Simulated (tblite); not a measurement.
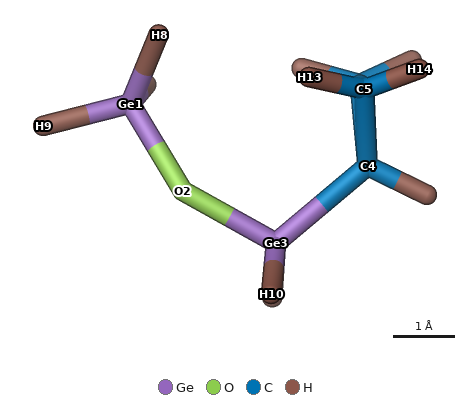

The input geometry (stick view, seen at a tilt; atoms are numbered from 1 in the order of the input). Sticks mark near contacts. Bond lengths as drawn: C–C 1.49 to 1.50 Å, C–Ge 1.96 Å, C–H 1.08 Å, Ge–H 1.50 to 1.51 Å and Ge–O 1.73 to 1.75 Å.

## Molecular dynamics of C3H10Ge2O

System: C3H10Ge2O, SMILES [GeH3][O][GeH2][CH]1CC1.
Method: GFN2-xTB Langevin dynamics, gas phase (tblite 0.8.0).

### Input file
```
{"job": {"kind": "md", "xc": "GFN2-xTB", "basis": "xTB", "temperature": 300, "steps": 2000, "every": 50}, "charge": 0, "multiplicity": 1}
Ge     2.416439     0.082580     0.594819
O      1.537753     0.359318    -0.874186
Ge     0.059958     0.056135    -1.761504
C     -1.456923    -0.167760    -0.535204
C     -1.566009     0.690526     0.692909
C     -1.269154    -0.762982     0.830447
H      2.373368    -1.378180     0.951128
H      1.790545     0.908982     1.683895
H      3.799790     0.538284     0.256244
H     -0.028561     1.279938    -2.640820
H      0.334376    -1.169344    -2.607129
H     -2.390523    -0.406694    -1.030744
H     -0.763735     1.388372     0.894901
H     -2.541095     1.051898     0.985358
H     -0.266506    -1.045394     1.132843
H     -2.037323    -1.416735     1.218083
```

The first line tells a small driver script what to run in tblite; the rest is the geometry in Å.

Run on 1 CPU thread, shared host.

Launched with:
```bash
OMP_NUM_THREADS=1 python <driver script> task.json out
```

### Log
```
t/fs     T/K      E/eV
    0.0   244.0   -529.06234
   25.0   126.8   -528.79295
   50.0   154.5   -528.79237
   75.0   142.7   -528.63572
  100.0   225.0   -528.55286
  125.0   253.4   -528.63886
  150.0   258.9   -528.59757
  175.0   294.1   -528.63310
  200.0   299.6   -528.43043
  225.0   351.0   -528.52455
  250.0   341.1   -528.34176
  275.0   378.7   -528.45640
  300.0   436.8   -528.48942
  325.0   404.6   -528.46953
  350.0   349.8   -528.58616
  375.0   309.2   -528.56416
  400.0   327.6   -528.63378
  425.0   242.6   -528.41868
  450.0   345.0   -528.52053
  475.0   306.2   -528.48963
  500.0   375.5   -528.56352
  525.0   377.9   -528.45865
  550.0   340.0   -528.38197
  575.0   265.9   -528.38286
  600.0   228.8   -528.22990
  625.0   354.6   -528.48857
  650.0   345.2   -528.54679
  675.0   335.4   -528.52488
  700.0   329.3   -528.69247
  725.0   298.9   -528.58878
  750.0   296.7   -528.57731
  775.0   309.4   -528.59352
  800.0   287.7   -528.43538
  825.0   271.5   -528.52773
  850.0   189.5   -528.55154
  875.0   326.3   -528.55140
  900.0   300.7   -528.36580
  925.0   325.8   -528.39988
  950.0   297.5   -528.45042
  975.0   321.4   -528.42424
 1000.0   314.5   -528.39208
```

### Trajectory as extended XYZ (Å, eV, eV/Å), 13 of the 41 frames kept, from step=0 to step=40
```
16
Properties=species:S:1:pos:R:3:forces:R:3 step=0 time_fs=0.0 energy=-529.06234 temperature=244.0
Ge    2.4164    0.0826    0.5948    0.0027   0.0020  -0.0040
O     1.5378    0.3593   -0.8742    0.0013  -0.0042  -0.0002
Ge    0.0600    0.0561   -1.7615   -0.0012  -0.0041   0.0013
C    -1.4569   -0.1678   -0.5352    0.0036  -0.0016   0.0002
C    -1.5660    0.6905    0.6929   -0.0023   0.0023   0.0005
C    -1.2692   -0.7630    0.8304    0.0026   0.0002  -0.0014
H     2.3734   -1.3782    0.9511   -0.0033  -0.0053  -0.0056
H     1.7905    0.9090    1.6839   -0.0002  -0.0001   0.0067
H     3.7998    0.5383    0.2562   -0.0004   0.0070   0.0025
H    -0.0286    1.2799   -2.6408    0.0000  -0.0059   0.0020
H     0.3344   -1.1693   -2.6071   -0.0014   0.0027   0.0010
H    -2.3905   -0.4067   -1.0307    0.0001  -0.0068  -0.0022
H    -0.7637    1.3884    0.8949    0.0003   0.0053   0.0042
H    -2.5411    1.0519    0.9854   -0.0009   0.0062   0.0045
H    -0.2665   -1.0454    1.1328   -0.0058  -0.0013  -0.0051
H    -2.0373   -1.4167    1.2181    0.0050   0.0037  -0.0044
16
Properties=species:S:1:pos:R:3:forces:R:3 step=3 time_fs=75.0 energy=-528.63572 temperature=142.7
Ge    2.3966    0.1925    0.6631   -0.3269  -1.1592  -0.9171
O     1.2797    0.3505   -0.7470    1.3719   0.2815   0.9437
Ge   -0.0275   -0.0591   -1.7326   -0.9978  -0.6157  -0.0443
C    -1.5428   -0.2154   -0.4876   -0.8228  -0.2764  -0.6382
C    -1.5697    0.5896    0.7413    0.3959   2.2059   0.7747
C    -1.5093   -0.8576    0.8726   -0.0807  -0.4850  -0.2037
H     2.5410   -1.3746    0.7436    0.1153   0.8219   0.1010
H     1.8277    0.7073    1.9534   -0.1592   0.1458  -0.0734
H     3.6235    0.9122    0.1703   -0.0987  -0.0598   0.1123
H    -0.1749    1.1183   -2.6207    0.0011   0.4093  -0.2644
H     0.1682   -1.2859   -2.6511    0.1694   0.1711   0.3642
H    -2.5181   -0.2399   -0.9397   -0.2334  -0.3329  -0.5052
H    -0.6986    1.2094    0.8907    0.5696  -0.2033   0.3673
H    -2.4016    1.1656    1.1107   -0.6237  -0.2037  -0.3273
H    -0.5611   -1.2373    1.1799    0.3112  -0.5895   0.2883
H    -2.4147   -1.3584    1.2052    0.4087  -0.1103   0.0219
16
Properties=species:S:1:pos:R:3:forces:R:3 step=7 time_fs=175.0 energy=-528.63310 temperature=294.1
Ge    2.3040    0.3789    0.6000   -0.1451  -0.7871   0.3134
O     1.3921    0.2262   -0.8459    0.8322   0.0104   0.2434
Ge   -0.1275   -0.0492   -1.4878   -1.9474   0.3862  -0.5917
C    -1.6258   -0.4214   -0.1790    1.3989   0.0187  -1.8750
C    -1.8480    0.2911    1.0951   -0.4838   0.4928  -0.2669
C    -1.3261   -1.0865    1.1002   -0.5914  -1.2339   1.0386
H     2.5368   -1.0011    1.2036   -0.0427   0.3385  -0.1407
H     1.5825    1.2804    1.4915   -0.4299   0.3077   0.5881
H     3.4648    1.0586    0.0936    1.0447   0.3232  -0.2934
H    -0.5089    1.2964   -2.2181    0.2642  -0.5349   0.1086
H     0.0717   -1.1773   -2.5106   -0.0455   0.2116   0.1780
H    -2.4337   -0.7603   -0.8020   -0.5396  -0.1514   0.2924
H    -1.1721    1.0646    1.3184    0.6850   0.9410   0.3290
H    -2.8633    0.5078    1.3770   -0.1482  -0.0877   0.1913
H    -0.2791   -1.2538    1.4339   -0.9305  -0.0982  -0.2749
H    -2.1265   -1.7902    1.3904    1.0790  -0.1368   0.1598
16
Properties=species:S:1:pos:R:3:forces:R:3 step=10 time_fs=250.0 energy=-528.34176 temperature=341.1
Ge    2.3485    0.4509    0.6681   -0.7178  -0.0823  -0.4505
O     1.2880    0.0859   -0.7396    0.2172   0.3838   0.6574
Ge   -0.3358   -0.0512   -1.4534    0.2766   0.5287   0.6983
C    -1.6608   -0.7127   -0.0972    2.8992   1.4937   0.3594
C    -2.0051    0.1451    1.0860    0.5073   0.5616  -0.5127
C    -1.0572   -0.9578    1.2490    0.9384  -1.8092   1.6042
H     2.3155   -0.8204    1.4521    0.3779  -0.3394  -0.0382
H     1.7550    1.4236    1.7154    0.1685   0.0844  -0.5916
H     3.6366    0.8243   -0.0425   -0.3078  -0.0321   0.3334
H    -0.7744    1.3960   -1.6845    0.1831  -0.0473  -0.3622
H     0.1839   -0.8227   -2.6442   -0.4424   0.0240  -0.0210
H    -2.3145   -1.3746   -0.5127   -1.7582  -1.6385  -0.5135
H    -1.6250    1.1787    1.1371   -0.5247  -0.6230   0.0067
H    -2.9022   -0.1596    1.5408   -1.3380   0.7772   0.3610
H    -0.0125   -0.7762    1.5781   -0.5495   0.1004  -0.9461
H    -1.4073   -1.8387    1.8415    0.0703   0.6178  -0.5848
16
Properties=species:S:1:pos:R:3:forces:R:3 step=13 time_fs=325.0 energy=-528.46953 temperature=404.6
Ge    2.2202    0.5157    0.7019    0.6868  -1.1778   0.7635
O     1.2269   -0.2882   -0.4226   -0.1190  -0.4128  -0.5679
Ge   -0.2443   -0.0018   -1.3223   -0.6469   1.2827   1.7034
C    -1.6695   -0.5307   -0.0920   -2.1696  -1.4527   1.0655
C    -1.9686    0.0969    1.2758    2.9748  -0.6062  -1.3442
C    -1.4615   -1.3024    1.2442    1.4966   1.0278  -1.3208
H     2.8421   -0.6852    1.4766   -0.2343   0.5990  -0.3500
H     1.5281    1.3993    1.6466   -0.4531   0.3319   0.3106
H     3.2078    1.2621   -0.0688    0.5294   0.3519  -0.3491
H    -0.3053    1.5471   -1.3150   -0.0088  -0.3795  -0.4570
H    -0.2632   -0.6623   -2.6144    0.2616  -0.3922  -0.7132
H    -2.6588   -0.8545   -0.5430    1.2522   0.3424   0.0251
H    -1.2411    0.8524    1.5426   -0.3009   0.1517   0.3758
H    -2.9601    0.2184    1.4903   -2.0044   0.6102   0.6755
H    -0.4078   -1.5210    1.4578   -0.3151   0.4280   0.1472
H    -2.0593   -2.1152    1.5296   -0.9492  -0.7046   0.0355
16
Properties=species:S:1:pos:R:3:forces:R:3 step=17 time_fs=425.0 energy=-528.41868 temperature=242.6
Ge    2.1273    0.4159    0.8264    1.2796  -0.4599   0.2971
O     1.0605   -0.1687   -0.4268    0.3162   0.4701   0.5981
Ge   -0.4787    0.1206   -1.1826   -0.0518  -1.5348  -0.7837
C    -1.8900   -0.3130    0.0670   -0.5638   0.7249   1.2709
C    -1.6917   -0.4278    1.5867    0.0089   0.9536  -0.3046
C    -1.9034   -1.6595    0.7850   -1.0619   1.6453  -0.0085
H     3.1081   -0.8265    1.1408   -0.8026   0.7120  -0.2252
H     1.6260    0.9675    2.1987   -0.1887  -0.2329  -0.5814
H     2.9912    1.4882    0.1666   -0.2069  -0.0737   0.0991
H    -0.7058    1.3927   -1.9660    0.2459   0.1819   0.1049
H    -0.3426   -1.1144   -2.1635   -0.1371   0.7364   0.2174
H    -2.8282    0.2473   -0.1736    0.5174  -1.0169   0.1222
H    -0.7636   -0.1715    2.0682    0.7899  -0.4145  -0.4045
H    -2.4252    0.0492    2.2237   -0.6965  -0.4732  -0.2365
H    -1.0231   -2.2281    0.6369    0.2776  -0.7456  -0.1625
H    -2.8825   -2.1065    0.8698    0.2738  -0.4727  -0.0028
16
Properties=species:S:1:pos:R:3:forces:R:3 step=20 time_fs=500.0 energy=-528.56352 temperature=375.5
Ge    2.2371    0.2588    0.7835    0.6722   0.2800  -1.0303
O     1.1217   -0.0321   -0.5019   -0.9072   0.0498  -0.3683
Ge   -0.5880    0.2782   -1.0914    1.0437  -1.2895   0.3578
C    -1.9755   -0.4864    0.0519   -0.9819   0.3117   0.1965
C    -1.6198   -0.7591    1.4966   -1.5680  -1.3079  -0.7163
C    -2.0197   -1.9071    0.5579    0.6116   0.6906  -0.0119
H     2.5668   -1.0891    1.2909    0.2353  -0.3522   0.0924
H     1.5470    1.0135    1.8318   -0.1653   0.5167   0.4743
H     3.4536    1.0051    0.0839   -0.7649  -0.4652   0.5752
H    -0.6914    1.7217   -0.9996   -0.1014   0.9787  -0.2758
H    -0.5151   -0.4325   -2.4096    0.0702   0.2473  -0.1877
H    -2.9703   -0.0024   -0.2283    1.1309  -0.5775   0.7912
H    -0.6391   -0.6728    1.9002    0.8138  -0.0404  -0.3866
H    -2.3250   -0.5746    2.2844   -0.4897   0.2810   0.0525
H    -1.2822   -2.5895    0.1670    0.5016   0.0925   0.1477
H    -2.9520   -2.4568    0.6467   -0.1008   0.5844   0.2894
16
Properties=species:S:1:pos:R:3:forces:R:3 step=23 time_fs=575.0 energy=-528.38286 temperature=265.9
Ge    2.2376    0.1514    0.7805   -1.4439  -0.1833   0.3583
O     0.9493    0.3246   -0.3880    0.5239  -0.2155   0.1302
Ge   -0.5998    0.4030   -1.1231   -0.5542   0.6561   1.0607
C    -1.9073   -0.5588   -0.0134   -0.3882  -1.5019   1.7139
C    -1.6412   -0.9030    1.4733    2.1901  -0.3853  -3.3532
C    -1.5691   -1.9860    0.3953    0.1371  -0.2003   1.0815
H     1.9474   -1.1033    1.5896    0.0378   0.3431  -0.0024
H     2.1758    1.4691    1.4468    0.0562   0.1149   0.4481
H     3.4377    0.0010    0.0235    1.1417  -0.1717  -0.7946
H    -0.7104    1.8911   -1.3984   -0.2417  -0.1458   0.1047
H    -0.5014   -0.3319   -2.3463    0.2511  -0.7100  -1.3376
H    -2.9638   -0.5159   -0.1287   -0.6170   0.6508  -0.7583
H    -0.6626   -0.5319    1.7391   -0.0948  -0.0318   0.7677
H    -2.4046   -1.0104    2.1577   -1.1474   0.2740   1.1726
H    -0.6352   -2.4591    0.1448    0.6753   0.5694  -0.0975
H    -2.2405   -2.8466    0.5372   -0.5262   0.9374  -0.4941
16
Properties=species:S:1:pos:R:3:forces:R:3 step=27 time_fs=675.0 energy=-528.52488 temperature=335.4
Ge    2.3481   -0.0360    0.8413   -0.1392   0.4414   1.9111
O     1.1214    0.3448   -0.2456   -0.7115   0.3115  -0.6094
Ge   -0.4362    0.4872   -1.0813    0.1323  -1.0896   0.1942
C    -1.6243   -0.8147   -0.1406    1.2352  -0.0769   1.5915
C    -1.5348   -0.9398    1.4313    0.8882   0.1883  -2.2686
C    -1.1750   -2.0878    0.5435   -1.9658  -0.2554  -0.1050
H     2.0622   -1.2363    1.7402   -0.0583  -0.0991  -0.4158
H     2.5384    1.0734    1.9752   -0.1307  -0.3276  -0.8233
H     3.4591   -0.1350   -0.0695    0.9510  -0.1741  -0.4308
H    -0.9569    1.8469   -0.6953    0.1209   0.2607  -0.3251
H    -0.0873    0.1511   -2.6241   -0.2382   0.3950   0.9634
H    -2.6089   -0.8069   -0.5338   -0.7669  -0.1323  -0.1538
H    -0.7233   -0.4219    1.9358   -0.1467  -0.0683  -0.1429
H    -2.4563   -0.9373    1.9272   -0.9386  -0.0708   0.6643
H    -0.1694   -2.3860    0.5020    1.1004  -0.1740  -0.1395
H    -1.8798   -2.9600    0.4924    0.6681   0.8710   0.0899
16
Properties=species:S:1:pos:R:3:forces:R:3 step=30 time_fs=750.0 energy=-528.57731 temperature=296.7
Ge    2.4577   -0.1691    0.9006    0.7722  -0.7142  -0.7862
O     1.2264    0.6859    0.0015    0.3703  -0.3827   0.3119
Ge   -0.2933    0.4244   -0.7728   -0.9395   0.1575  -0.9104
C    -1.5933   -0.8294    0.0792    1.6531  -0.0462   1.8035
C    -1.6673   -1.0429    1.6148   -1.6362  -0.0500  -1.2325
C    -1.0657   -2.0893    0.7859   -1.0586  -0.6784  -1.2149
H     2.1404   -1.6154    1.3083   -0.0868   0.2149  -0.2910
H     2.4809    0.5894    2.1343    0.2240   0.6088   0.7495
H     3.8401   -0.2325    0.0957   -0.9891   0.2197   0.4414
H    -0.8564    1.8677   -0.9367    0.2173  -0.4020   0.1842
H     0.0502   -0.0382   -2.2225   -0.0843   0.0296   0.4239
H    -2.5543   -0.8806   -0.3897   -0.1025  -0.1371  -0.2931
H    -1.1174   -0.5291    2.3514    0.7230   0.6384   0.3023
H    -2.7026   -1.2093    1.9030    0.1508  -0.0069   0.3077
H    -0.0033   -2.2379    0.8893    0.0585  -0.0720  -0.2524
H    -1.6621   -3.0020    0.5490    0.7277   0.6205   0.4560
16
Properties=species:S:1:pos:R:3:forces:R:3 step=33 time_fs=825.0 energy=-528.52773 temperature=271.5
Ge    2.6376   -0.1474    0.8380   -0.0568   1.1313   0.5760
O     1.0952    0.6512    0.5922    0.0783  -0.2956  -0.0427
Ge   -0.3048    0.5208   -0.4909    0.0405   1.5245   1.1261
C    -1.6293   -0.7842    0.1082   -0.3706  -0.2760   0.3077
C    -1.7914   -0.9401    1.5893   -1.6161  -0.2081   1.2045
C    -1.3361   -2.1099    0.7991    0.1711   0.2393  -0.0868
H     2.3020   -1.5729    0.7715    0.1024  -0.6984   0.2888
H     3.1567    0.5114    2.2017   -0.3537  -0.6357  -0.9798
H     3.4739    0.1988   -0.3576    0.1949   0.0746   0.0494
H    -0.7162    2.0483   -0.2514   -0.0873  -0.9722  -0.2671
H     0.1882    0.4038   -1.8615    0.2783  -0.1919  -0.8423
H    -2.5207   -0.6732   -0.5126    0.0482  -0.3828   0.3130
H    -1.0835   -0.4756    2.2495    0.4512   0.2006  -0.0385
H    -2.7627   -1.0058    2.1496    0.6083   0.1926  -1.0910
H    -0.2903   -2.2954    1.0062    0.0629  -0.4856  -0.4419
H    -1.9768   -3.0015    0.6782    0.4483   0.7834  -0.0754
16
Properties=species:S:1:pos:R:3:forces:R:3 step=37 time_fs=925.0 energy=-528.39988 temperature=325.8
Ge    2.8929   -0.0851    0.8109   -0.4079  -0.4718   1.7570
O     1.1559    0.0942    0.8210   -0.3551  -0.0123  -0.1847
Ge   -0.1633    0.5671   -0.3009    1.1109   0.4567  -0.4277
C    -1.6372   -0.6527   -0.0982   -1.2671  -1.6049  -2.2197
C    -2.4298   -1.0893    1.0726   -1.3781  -0.3399   0.2630
C    -1.3985   -2.0056    0.5544   -0.9056  -0.3672  -0.9510
H     3.3128   -1.5399    0.5415   -0.2346   0.3084   0.1813
H     3.1773    0.3877    2.3151    0.0299  -0.3749  -1.1112
H     3.3921    0.7502   -0.2513    0.5174   0.7307  -0.6991
H    -0.3882    2.0782   -0.0955   -0.0085  -0.3517   0.0905
H     0.5410    0.4139   -1.7053   -0.4905   0.0557   0.4644
H    -2.1966   -0.8265   -1.0693    0.5770   0.6774   0.8780
H    -2.1863   -0.6416    1.9939   -0.0748   0.5735   0.9800
H    -3.5301   -1.3534    0.9576    1.5494   0.3913   0.0473
H    -0.4686   -2.0661    1.0011    1.4786  -0.1300   1.3526
H    -1.6814   -2.9745    0.1460   -0.1412   0.4591  -0.4207
16
Properties=species:S:1:pos:R:3:forces:R:3 step=40 time_fs=1000.0 energy=-528.39208 temperature=314.5
Ge    2.9523    0.1187    0.8889   -0.2506  -0.2042  -0.8536
O     1.2345   -0.1562    0.4511    0.1858   0.7164  -0.2785
Ge   -0.1943    0.6609   -0.2820    0.6041   0.5191  -0.0029
C    -1.4870   -0.7429   -0.4382   -2.1124  -0.3264  -0.4154
C    -2.5082   -0.8680    0.7317   -1.4626  -0.2746  -1.8293
C    -1.5471   -1.9542    0.4145    0.7436  -0.3342   1.3169
H     3.7043   -1.1303    0.2234   -0.4517   0.8547   0.5170
H     2.8210    0.1255    2.3795    0.2533  -0.0789   0.1151
H     3.4817    1.5014    0.3419   -0.2539  -0.7230   0.2261
H    -0.7449    1.7962    0.6317    0.3556  -0.3242  -0.0557
H     0.1314    1.3795   -1.6309    0.1041  -0.3395   0.4027
H    -2.0052   -0.8422   -1.4096    0.5718  -0.0049   0.3578
H    -2.2480   -0.1866    1.5082   -0.3452  -0.0088   0.7128
H    -3.6604   -1.0090    0.4935    2.4939   0.4128   0.4964
H    -0.7526   -2.0557    1.1871   -0.4242  -0.1373  -0.7972
H    -1.8800   -2.8996   -0.0028   -0.0116   0.2528   0.0876
```

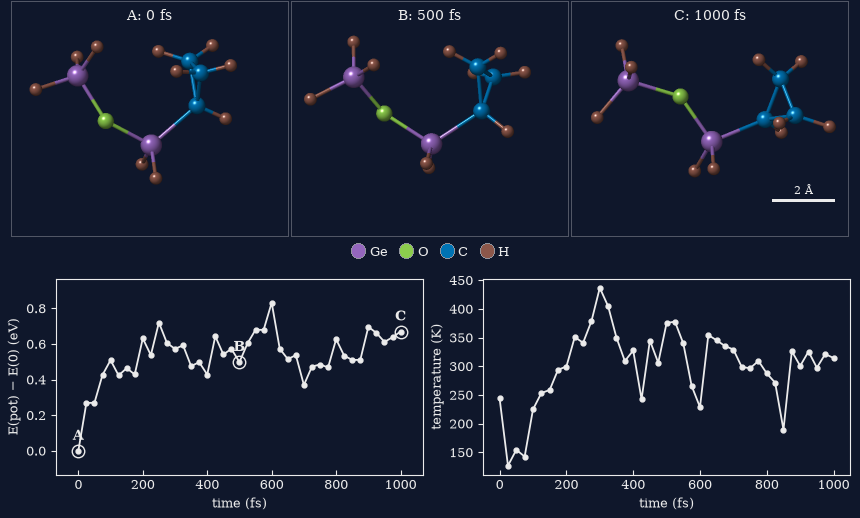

Frames of the molecular dynamics (ball-and-stick, seen on its broad side) above the curves, on which the letters mark them. The trajectory kept here has 41 frames over 1000 fs. The temperature starts at 244 K, ranges from 127 to 437 K and averages 309 K over the second half. The potential energy ends 0.670 eV above its first value. After an unweighted best fit of the last frame on the first, the root-mean-square displacement is 0.99 Å.

### Summary

| quantity | value |
| --- | --- |
| outcome | finished |
| mean temperature over the second half | 309 K |
| trajectory | 41 frames kept, 1000 fs |
| wall time | 38 s |
| peak memory | 0.18 GiB |

Hardware used: one thread of Intel Xeon at 2.5 GHz. The machine was shared with other jobs.
